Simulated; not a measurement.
# Minibands of GaN/AlN superlattices, part 2 of 7

Aim: gap, minibands and decay constants of GaN/AlN superlattices of several periods. The crystals are GaN zinc blende(001) and AlN zinc blende(001), on a common net of side 3.217 Å (+0.0 % and +3.4 % against typed lattice constants near PBE's). Layer spacings come from each crystal relaxed along the normal on that net, and the joins take bond lengths estimated from both crystals. The stacks are then relaxed. The first steps treat the bulk crystals alone.

PBE DFT, plane waves, PAW files (the session's first sound run).

So far, gap on path (eV): step 3 (the bulk crystal and its band edges, strain 0, crystal GaN …) 1.54.

**4. Relaxing along the normal, strain 0.0341, crystal AlN zinc blende(001)**

System of this step: AlN. It takes space group I-4m2 (No. 119, tetragonal). Conventional cell: a = 3.217 Å, b = 3.217 Å, c = 4.295 Å, α = 90.00°, β = 90.00°, γ = 90.00°. Nearest to Al lie 4 N at 1.93 Å. Nearest to N lie 4 Al at 1.93 Å. Farther neighbours and most contacts between anions are not listed.

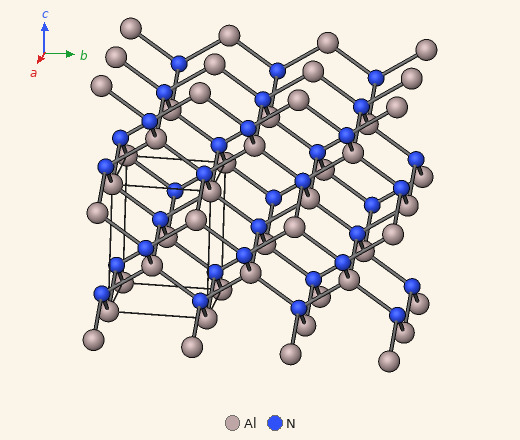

The cell of this step (aluminium light grey, nitrogen blue). 2×3×2 cells are drawn. Some periodic images of atoms are drawn too.

The crystal is held to the common net and relaxed along the normal.

input.yaml

```yaml
crystal:
  lattice:
    - [3.2173358544, 0.0, 0.0]
    - [0.0, 3.2173358544, 0.0]
    - [0.0, 0.0, 4.295]
  atoms:
    - { symbol: Al, position: [0.0, 0.0, 0.0] }
    - { symbol: "N", position: [0.5, 0.0, 0.25] }
    - { symbol: Al, position: [0.5, 0.5, 0.5] }
    - { symbol: "N", position: [0.0, 0.5, 0.75] }
kpoints:
  mp_grid: { grid: [8, 8, 6] }
scf:
  occupations: { method: fixed }
  max_iter: 120
hamiltonian:
  xc: pbe
output: {}
relax:
  f_tol: 0.01
  max_steps: 40
  cell: { fix: [a, b, angles] }
```

Run with:

```bash
$ dft run input.yaml --threads 8 --pin off --max-ram 20480MiB --backend cpu --events-out ev --progress --plain --runs-dir out
```

Numbers of over 12 decimals in the logs are rounded to 6 here.

Output:

```text
[...]
Crystal: 4 atoms, lattice volume = 44.459 Å³
Basis set: ecut = 420 eV, 855 PW (Γ), exchange–correlation on 48×48×60 points (8 copies of the dense FFT grid, shifted against one another)
Bands: 12, of which v1, the nominal top of the filled ones, is band 8 counted from 1 (7 counted from 0)
Symmetry: 16 space group operations
[...]
k-points: 60 of 384 (time reversal used)
[...]
SCF iter   1: F=—  HF=-1848.342754 eV  |F-HF|=—  |Δ(HF+E_count)|=         —  Δρ=6.87e-4  dr2=9.47e-5  ethr=1.77e-3  ⟨swp⟩=4.9  Hψ=3953  notcnv=0  defer=77
[...]
SCF iter   6: F=-1848.343164 eV  HF=-1848.343164 eV  |F-HF|=6.43e-11  |Δ(HF+E_count)|=   9.26e-9  Δρ=5.88e-7  dr2=5.96e-11  ethr=1.85e-10  ⟨swp⟩=1.9  Hψ=2377  notcnv=0
SCF 1 converged in 6 iterations: F = -1848.343164 eV  dr2 = 5.96e-11
[...]
relax step   1: F+E_penalty+E_count = -1848.34316355 eV  Δ(F+E_penalty+E_count) = +0.000e0 eV  max|allowed force component| = 6.939e-17 eV/Å  Δτ_max = 0.0000 Å  P = -7.476 GPa  Ω = 44.459 Å³  fix = [a, b, alpha, beta, gamma]  reactions: a -9.687, b -9.687 GPa  (6 SCF iters, dr2 threshold 1.00e-7 eV, accepted)
Crystal: 4 atoms, lattice volume = 44.125 Å³
Basis set: ecut = 420 eV, 847 PW (Γ), exchange–correlation on 48×48×60 points (8 copies of the dense FFT grid, shifted against one another)
[...]
SCF iter   4: F=-1848.348773 eV  HF=-1848.348773 eV  |F-HF|=1.18e-7  |Δ(HF+E_count)|=   2.58e-6  Δρ=2.53e-5  dr2=1.54e-7  ethr=2.50e-9  ⟨swp⟩=2.4  Hψ=2556  notcnv=0
SCF 2 converged in 4 iterations: F = -1848.348773 eV  dr2 = 1.54e-7
relax step   2: F+E_penalty+E_count = -1848.34877292 eV  Δ(F+E_penalty+E_count) = -5.609e-3 eV  max|allowed force component| = 1.856e-16 eV/Å  Δτ_max = 0.0000 Å  P = -6.262 GPa  Ω = 44.125 Å³  energy of the carried Pulay correction = +9.955e-4 eV  fix = [a, b, alpha, beta, gamma]  reactions: a -8.705, b -8.705 GPa  (4 SCF iters, dr2 threshold 4.00e-7 eV, accepted)
Crystal: 4 atoms, lattice volume = 43.852 Å³
[...]
SCF iter   4: F=-1848.350767 eV  HF=-1848.350767 eV  |F-HF|=9.13e-8  |Δ(HF+E_count)|=   2.33e-6  Δρ=2.20e-5  dr2=1.18e-7  ethr=2.50e-9  ⟨swp⟩=2.2  Hψ=2537  notcnv=0
SCF 3 converged in 4 iterations: F = -1848.350767 eV  dr2 = 1.18e-7
[...]
relax step   3: F+E_penalty+E_count = -1848.35076725 eV  Δ(F+E_penalty+E_count) = -1.994e-3 eV  max|allowed force component| = 1.769e-16 eV/Å  Δτ_max = 0.0000 Å  P = -5.244 GPa  Ω = 43.852 Å³  energy of the carried Pulay correction = +1.815e-3 eV  fix = [a, b, alpha, beta, gamma]  reactions: a -7.864, b -7.864 GPa  (4 SCF iters, dr2 threshold 4.00e-7 eV, accepted)
[...]
relax step   4: F+E_penalty+E_count = -1848.34920150 eV  Δ(F+E_penalty+E_count) = +1.566e-3 eV  max|allowed force component| = 1.639e-16 eV/Å  Δτ_max = 0.0000 Å  P = -5.307 GPa  Ω = 43.852 Å³  fix = [a, b, alpha, beta, gamma]  reactions: a -7.904, b -7.904 GPa  stress off target by 1.13e-1 GPa on what of the cell is left free  SCF on the basis re-selected at this cell (its energy is not comparable with the rows above)  (5 SCF iters)
[...]
relax step   5: F+E_penalty+E_count = -1848.34927690 eV  Δ(F+E_penalty+E_count) = -7.541e-5 eV  max|allowed force component| = 1.492e-16 eV/Å  Δτ_max = 0.0000 Å  P = -5.223 GPa  Ω = 43.830 Å³  energy of the carried Pulay correction = +6.744e-5 eV  fix = [a, b, alpha, beta, gamma]  reactions: a -7.834, b -7.834 GPa  (4 SCF iters, dr2 threshold 3.20e-8 eV, accepted)
[...]
SCF iter   4: F=-1848.349180 eV  HF=-1848.349180 eV  |F-HF|=5.25e-11  |Δ(HF+E_count)|=  8.36e-10  Δρ=4.49e-7  dr2=2.24e-11  ethr=1.00e-12  ⟨swp⟩=2.7  Hψ=2650  notcnv=0
SCF 6 converged in 4 iterations: F = -1848.349180 eV  dr2 = 2.24e-11
relax step   6: F+E_penalty+E_count = -1848.34917963 eV  Δ(F+E_penalty+E_count) = +9.727e-5 eV  max|allowed force component| = 1.110e-16 eV/Å  Δτ_max = 0.0000 Å  P = -5.224 GPa  Ω = 43.830 Å³  fix = [a, b, alpha, beta, gamma]  reactions: a -7.835, b -7.835 GPa  stress off target by 4.13e-3 GPa on what of the cell is left free  SCF on the basis re-selected at this cell (its energy is not comparable with the rows above)  (4 SCF iters)
[...]
SCF converged after 4 iterations
Free energy (F): -1848.349180 eV
[...]
Internal energy: -1848.349180 eV  (E = F + TS)
E sigma→0 (E₀):  -1848.349180 eV
Fermi energy:    6.645641 eV
[...]
--- Stress (GPa, compression-positive) ---
       -7.834626       0.000000      -0.000000
        0.000000      -7.834626       0.000000
       -0.000000       0.000000      -0.004125
  P = ⅓ Tr σ = -5.2245 GPa (-52.245 kbar)
--- Relaxed structure (4 steps of the walk, 4 accepted, 2 SCFs on fresh bases) ---
[...]
cell:  # Å, volume = 43.8296 Å³
    - [3.2173358544, 0.0, 0]
    - [0.0, 3.2173358544, 0]
    - [0, 0, 4.234234]
  atoms:
    - { symbol: Al, position: [0, 0, 0] }
    - { symbol: N, position: [0.500000, 0, 0.25] }
    - { symbol: Al, position: [0.500000, 0.500000, 0.5] }
    - { symbol: N, position: [0, 0.500000, 0.750000] }
```

It took 1.9 s on 8 threads of Arm Neoverse V2, shared host; peak memory 0.37 GiB.

Relaxation path:

```csv
step,energy less that of the first step (eV),largest force component (eV/Å),pressure (GPa),volume (Å³)
1,0.0000,0.0000,-7.48,44.46
2,-0.0056,0.0000,-6.26,44.12
3,-0.0076,0.0000,-5.24,43.85
4*,-0.0060,0.0000,-5.31,43.85
5,-0.0061,0.0000,-5.22,43.83
6*,-0.0060,0.0000,-5.22,43.83
```

Relaxation steps marked * repeat the geometry before them on a plane-wave basis chosen anew for their cell, so energy and pressure can jump there.

Forces are held to the 16 operations that the run works with; a distortion that breaks them can't arise in this run.

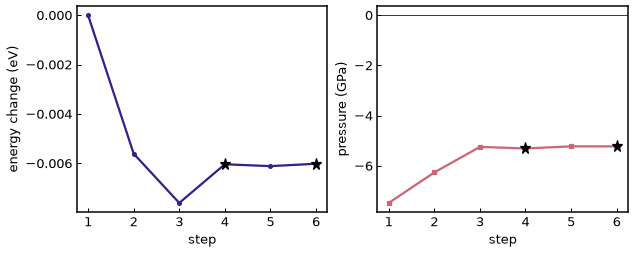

Energy and pressure along the relaxation. Stars mark steps on a basis chosen anew.

```csv
"conventional cell, symmetrised",before,after,change
a (Å),3.217,3.217,+0.0 %
b (Å),3.217,3.217,+0.0 %
c (Å),4.295,4.234,-1.4 %
volume (Å³/atom),11.11,10.96,-1.4 %
```

Final coordinates:

```cif
data_structure
_symmetry_space_group_name_H-M 'P 1'
_symmetry_Int_Tables_number 1
_cell_length_a 3.2173
_cell_length_b 3.2173
_cell_length_c 4.2342
_cell_angle_alpha 90.000
_cell_angle_beta 90.000
_cell_angle_gamma 90.000
_cell_volume 43.83
loop_
_atom_site_label
_atom_site_type_symbol
_atom_site_fract_x
_atom_site_fract_y
_atom_site_fract_z
_atom_site_occupancy
Al1 Al 0.00000 0.00000 0.00000 1
N2 N 0.50000 0.00000 0.25000 1
Al3 Al 0.50000 0.50000 0.50000 1
N4 N 0.00000 0.50000 0.75000 1
```

Numbers from this step:

| Quantity | Value |
| --- | --- |
| free energy | -1848.3492 eV |
| Fermi energy | 6.646 eV |
| pressure | -5.224 GPa |

**5. The bulk crystal and its band edges, strain 0.0341, crystal AlN zinc blende(001)**

The band edges of the next crystal.

Edit input.yaml of step 4 so:

```diff
@@ -4,3 +4,3 @@
     - [0.0, 3.2173358544, 0.0]
-    - [0.0, 0.0, 4.295]
+    - [0.0, 0.0, 4.2342344535]
   atoms:
@@ -12,2 +12,3 @@
   mp_grid: { grid: [8, 8, 6] }
+  band_path: { path: [VBM, CBM], npoints: 24 }
 scf:
@@ -17,6 +18,7 @@
   xc: pbe
-output: {}
-relax:
-  f_tol: 0.01
-  max_steps: 40
-  cell: { fix: [a, b, angles] }
+output:
+  eigenvalues: true
+checkpoint:
+  write: AlN.run
+  compress: false
+  write_wavefunctions: false
```

Output:

```text
[...]
Crystal: 4 atoms, lattice volume = 43.830 Å³
Basis set: ecut = 420 eV, 847 PW (Γ)
Bands: 12, of which v1, the nominal top of the filled ones, is band 8 counted from 1 (7 counted from 0)
Symmetry: 16 space group operations
[...]
k-points: 60 of 384 (time reversal used)
[...]
SCF iter   1: F=—  HF=-1848.348816 eV  |F-HF|=—  |Δ(HF+E_count)|=         —  Δρ=7.27e-4  dr2=1.15e-4  ethr=1.77e-3  ⟨swp⟩=4.8  Hψ=3958  notcnv=0  defer=81
[...]
SCF iter   6: F=-1848.349136 eV  HF=-1848.349136 eV  |F-HF|=1.61e-10  |Δ(HF+E_count)|=   8.48e-9  Δρ=9.41e-7  dr2=1.47e-10  ethr=5.05e-11  ⟨swp⟩=3.4  Hψ=3857  notcnv=0
SCF 1 converged in 6 iterations: F = -1848.349136 eV  dr2 = 1.47e-10
[...]
SCF converged after 6 iterations
Free energy (F): -1848.349136 eV
[...]
Internal energy: -1848.349136 eV  (E = F + TS)
E sigma→0 (E₀):  -1848.349136 eV
Fermi energy:    6.645673 eV
[...]
--- Band table (eV; the first three rows and the last of 60) ---
  k-point 0: bands = [... 4 lower, 4.3831, 6.3883, 6.3883, 6.6457, 9.6085, 10.1947, 14.0354, 18.5068]
  k-point 1: bands = [... 4 lower, 4.4945, 5.9933, 6.2233, 6.2233, 10.0949, 10.9211, 14.2464, 17.9810]
  k-point 2: bands = [... 4 lower, 4.8120, 4.8273, 5.8022, 5.8022, 11.3144, 12.1143, 14.8637, 16.8759]
  k-point 59: bands = [... 4 lower, 3.1545, 3.1545, 3.8489, 3.8489, 12.8873, 12.8873, 17.5258, 17.5258]
```

It took 1.1 s on 8 threads; peak memory 0.35 GiB.

Numbers from this step:

| Property | Result |
| --- | --- |
| free energy | -1848.3491 eV |
| gap on the k-mesh | 2.963 eV |
| gap on path | 2.963 eV, by band count; negative where bands overlap |

Levels at VBM (eV): -4.48, -2.26, -2.26, -0.26, -0.26, 0.00, 2.96, 3.55, 7.39.

The searched edges give 2.96 eV, as on the mesh.

**6. Relaxing the interfaces, stack GaN 2 / AlN 2, atomic layers of each crystal 2×2**

System of this step: GaN (2) / AlN (2). The cell holds 4 atoms: 2 N, 1 Ga and 1 Al. Cell: a = 3.217 Å, b = 3.217 Å, c = 4.391 Å, α = 90.0°, β = 90.0°, γ = 90.0°. Regions: 0: GaN, 2 atoms (1 N and 1 Ga); 1: AlN, 2 atoms (1 N and 1 Al). The structure's axis is c.

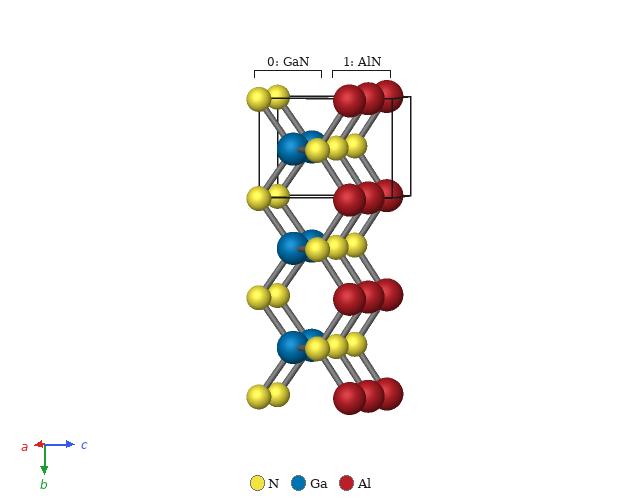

The cell of this step (nitrogen yellow, gallium blue, aluminium red). 2×3×1 cells are drawn. Some periodic images of atoms are drawn too.

The stack is relaxed at a fixed cell, since the spacings at the joins were only estimated. The total length stays as laid.

input.yaml

```yaml
crystal:
  lattice:
    - [3.2173358544, 0.0, 0.0]
    - [0.0, 3.2173358544, 0.0]
    - [0.0, 0.0, 4.391469781]
  atoms:
    - { symbol: "N", position: [0.5, 0.0, 0.0] }
    - { symbol: Ga, position: [0.5, 0.5, 0.2588486375] }
    - { symbol: "N", position: [0.0, 0.5, 0.510919442] }
    - { symbol: Al, position: [0.0, 0.0, 0.7519682631] }
kpoints:
  mp_grid: { grid: [8, 8, 6] }
scf:
  occupations: { method: fixed }
  max_iter: 120
hamiltonian:
  xc: pbe
output:
  eigenvalues: false
  forces: true
relax:
  f_tol: 0.02
  max_steps: 40
```

Output:

```text
settings of this run that can trade accuracy for cost: output.eigenvalues: false. Do not mix this run's numbers with those of runs without the same settings; the input reference describes each key
[...]
Crystal: 4 atoms, lattice volume = 45.457 Å³
Basis set: ecut = 420 eV, 887 PW (Γ), exchange–correlation on 48×48×60 points (8 copies of the dense FFT grid, shifted against one another)
Bands: 17, of which v1, the nominal top of the filled ones, is band 13 counted from 1 (12 counted from 0)
Symmetry: 4 space group operations
[...]
k-points: 100 of 384 (time reversal used)
[...]
SCF iter   1: F=—  HF=-5092.067021 eV  |F-HF|=—  |Δ(HF+E_count)|=         —  Δρ=9.62e-4  dr2=3.65e-4  ethr=1.77e-3  ⟨swp⟩=4.8  Hψ=7239  notcnv=0  defer=142
[...]
SCF iter   6: F=-5092.067618 eV  HF=-5092.067618 eV  |F-HF|=5.95e-8  |Δ(HF+E_count)|=   8.10e-7  Δρ=1.54e-5  dr2=4.47e-8  ethr=6.60e-10  ⟨swp⟩=1.2  Hψ=5120  notcnv=0
SCF 1 converged in 6 iterations: F = -5092.067618 eV  dr2 = 4.47e-8
[...]
relax step   1: F+E_penalty+E_count = -5092.06761836 eV  Δ(F+E_penalty+E_count) = +0.000e0 eV  max|allowed force component| = 6.584e-1 eV/Å  Δτ_max = 0.0000 Å  (6 SCF iters, dr2 threshold 1.00e-5 eV, accepted)
[...]
SCF iter   6: F=-5092.088995 eV  HF=-5092.088995 eV  |F-HF|=6.26e-8  |Δ(HF+E_count)|=   7.90e-7  Δρ=2.38e-5  dr2=1.09e-7  ethr=9.82e-9  ⟨swp⟩=3.1  Hψ=4611  notcnv=0
SCF 2 converged in 6 iterations: F = -5092.088995 eV  dr2 = 1.09e-7
relax step   2: F+E_penalty+E_count = -5092.08899507 eV  Δ(F+E_penalty+E_count) = -2.138e-2 eV  max|allowed force component| = 2.990e-1 eV/Å  Δτ_max = 0.0164 Å  (6 SCF iters, dr2 threshold 2.71e-5 eV, accepted)
SCF iter   1: F=—  HF=-5092.094187 eV  |F-HF|=—  |Δ(HF+E_count)|=         —  Δρ=1.82e-3  dr2=1.93e-3  ethr=7.69e-5  ⟨swp⟩=4.1  Hψ=4993  notcnv=0  defer=100
[...]
SCF iter   5: F=-5092.093611 eV  HF=-5092.093611 eV  |F-HF|=1.00e-7  |Δ(HF+E_count)|=   1.53e-6  Δρ=7.05e-5  dr2=9.24e-7  ethr=2.15e-8  ⟨swp⟩=4.0  Hψ=5563  notcnv=0
SCF 3 converged in 5 iterations: F = -5092.093611 eV  dr2 = 9.24e-7
relax step   3: F+E_penalty+E_count = -5092.09361079 eV  Δ(F+E_penalty+E_count) = -4.616e-3 eV  max|allowed force component| = 6.542e-3 eV/Å  Δτ_max = 0.0137 Å  (5 SCF iters, dr2 threshold 5.59e-6 eV, accepted)
[...]
SCF iter   3: F=-5092.093611 eV  HF=-5092.093611 eV  |F-HF|=6.24e-8  |Δ(HF+E_count)|=   1.55e-7  Δρ=1.62e-5  dr2=9.72e-8  ethr=3.85e-10  ⟨swp⟩=4.0  Hψ=5832  notcnv=0
SCF 4 converged in 3 iterations: F = -5092.093611 eV  dr2 = 9.72e-8
relax step   4: F+E_penalty+E_count = -5092.09361101 eV  Δ(F+E_penalty+E_count) = -2.196e-7 eV  max|allowed force component| = 6.664e-3 eV/Å  Δτ_max = 0.0000 Å  (3 SCF iters, accepted)
SCF converged after 3 iterations
Free energy (F): -5092.093611 eV
[...]
Internal energy: -5092.093611 eV  (E = F + TS)
E sigma→0 (E₀):  -5092.093611 eV
Fermi energy:    7.858847 eV
[...]
--- Forces (eV/Å), atoms counted from 1 ---
  atom   1  N      0.00000000     0.00000000     0.00085831
  atom   2  Ga     0.00000000     0.00000000    -0.00406877
  atom   3  N      0.00000000     0.00000000    -0.00333936
  atom   4  Al     0.00000000     0.00000000     0.00670236
  max |Σ_I F_I| component: 1.53e-4 eV/Å
--- Relaxed structure (4 steps of the walk, 4 accepted, 0 SCFs on fresh bases) ---
  F+E_penalty+E_count = -5092.09361101 eV   max|allowed force component| = 6.664e-3 eV/Å
  atoms:
    - { symbol: N, position: [0.500000, 0.0, -0.00684453] }
    - { symbol: Ga, position: [0.500000, 0.500000, 0.255466] }
    - { symbol: N, position: [0.0, 0.500000, 0.517735] }
    - { symbol: Al, position: [0.0, 0.0, 0.755380] }
[...]
```

Run time: 2.3 s. Hardware: 8 threads; peak memory 0.45 GiB.

Relaxation path:

```csv
step,energy less that of the first step (eV),largest force component (eV/Å)
1,0.0000,0.6584
2,-0.0214,0.2990
3,-0.0260,0.0065
4,-0.0260,0.0067
```

Forces are held to the 4 operations that the run works with; a distortion that breaks them can't arise in this run.

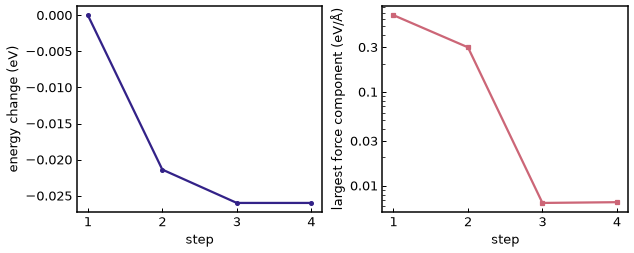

Energy and largest force along the relaxation.

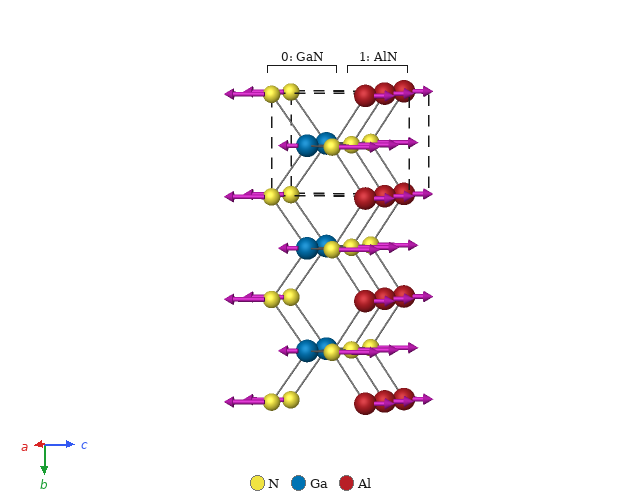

Displacements in the relaxation, exaggerated; the longest in the cell stands for 0.03 Å. 2×3×1 cells are drawn. Some periodic images of atoms are drawn too.

The atoms that moved most (Å):

```csv
atom,dx,dy,dz,length
N1,0.000,0.000,-0.030,0.030
N3,0.000,0.000,0.030,0.030
Al4,0.000,0.000,0.015,0.015
Ga2,0.000,0.000,-0.015,0.015
```

Final coordinates:

```cif
data_structure
_symmetry_space_group_name_H-M 'P 1'
_symmetry_Int_Tables_number 1
_cell_length_a 3.2173
_cell_length_b 3.2173
_cell_length_c 4.3915
_cell_angle_alpha 90.000
_cell_angle_beta 90.000
_cell_angle_gamma 90.000
_cell_volume 45.46
loop_
_atom_site_label
_atom_site_type_symbol
_atom_site_fract_x
_atom_site_fract_y
_atom_site_fract_z
_atom_site_occupancy
N1 N 0.50000 0.00000 0.99316 1
Ga2 Ga 0.50000 0.50000 0.25547 1
N3 N 0.00000 0.50000 0.51774 1
Al4 Al 0.00000 0.00000 0.75538 1
```

Numbers from this step:

```yaml
free_energy: -5092.0936 eV
fermi_energy: 7.859 eV
```

The largest force component on a free atom ends at 0.0067 eV/Å.

[end of part 2 of 7]

[Logs are printed without paths, hosts, clocks, repeated set-up lines and the standing remarks that a program may print on its own settings, such as how far it seeks lower states.]

[Hosts, paths, dates, database ids (printed as entryN), source tags and the programs' standing remarks are cut or masked in the printed files.]
